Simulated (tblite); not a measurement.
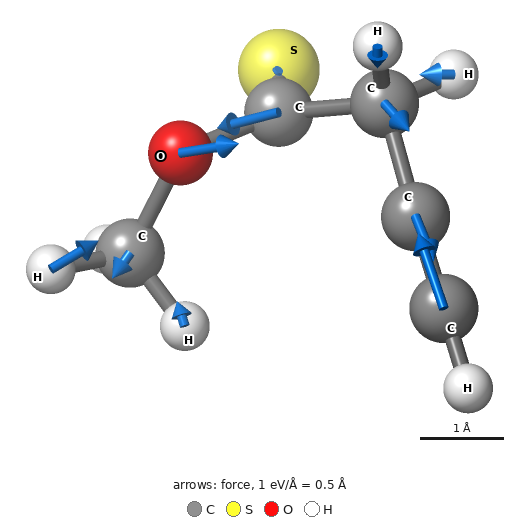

Starting geometry of C$_{5}$H$_{6}$OS with the computed forces as blue arrows. A ball-and-stick model, seen at a tilt.

Level of theory: GFN2-xTB geometry optimisation, gas phase (tblite 0.8.0). 

What follows when this structure is relaxed?

It isn't relaxed: the largest force vector, on a C atom, is 2.03 eV/Å. The final displacements have little in common with the starting forces (cosine between the two patterns 0.14). The S atom moves most after the best rigid fit: 1.13 Å. Largest moves by element: S 1.13 Å, H 1.12 Å, C 0.61 Å, O 0.47 Å. Near-neighbour distances that change, for instance: C–O 1.391 → 1.323 Å, C–H 1.134 → 1.087 Å, C–C 1.478 → 1.452 Å, C–H 1.115 → 1.093 Å. Among the angles between lasting bonds that change: C–C–O 124.0° → 112.6°, S–C–O 118.4° → 124.6°, C–O–C 123.7° → 118.0°. Among other motions, groups turn about C–O by about 65°, C–C by about 25°. After 90 geometry steps the energy has fallen by 18.1 kcal/mol.
